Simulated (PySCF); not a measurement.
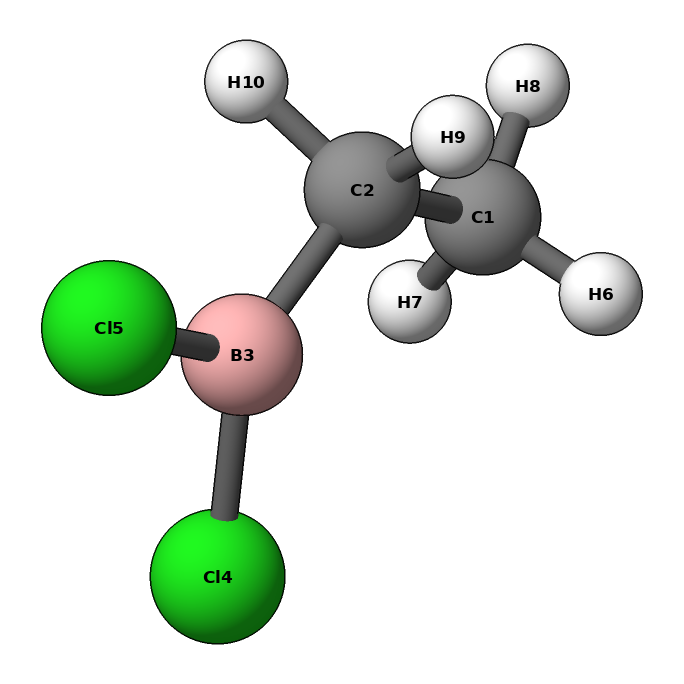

The questions are on isotropic NMR shieldings of the H atoms. Geometry: a frame of a GFN2-xTB molecular-dynamics simulation, not a minimum. Level of theory: GIAO PBE0/pcSseg-1 NMR shielding, non-relativistic, gas phase (PySCF 2.14.0).

Question: Which H atom is the most shielded (lowest chemical shift)?

Answer: H6 (31.81 ppm).

Question: Which H atom is the least shielded (highest chemical shift)?

Answer: H10 (29.57 ppm).

Question: How wide is the range of H shifts?

Answer: 2.24 ppm.

Give the isotropic NMR shieldings of the H atoms atom by atom.

| atom | σ (ppm) |
| --- | --- |
| H6 | 31.81 |
| H7 | 31.02 |
| H8 | 30.29 |
| H9 | 30.79 |
| H10 | 29.57 |

Run time: the PBE0/pcSseg-1 NMR shielding run behind this (10 atoms in its input) took 19 s of wall time on one thread (processor not recorded).
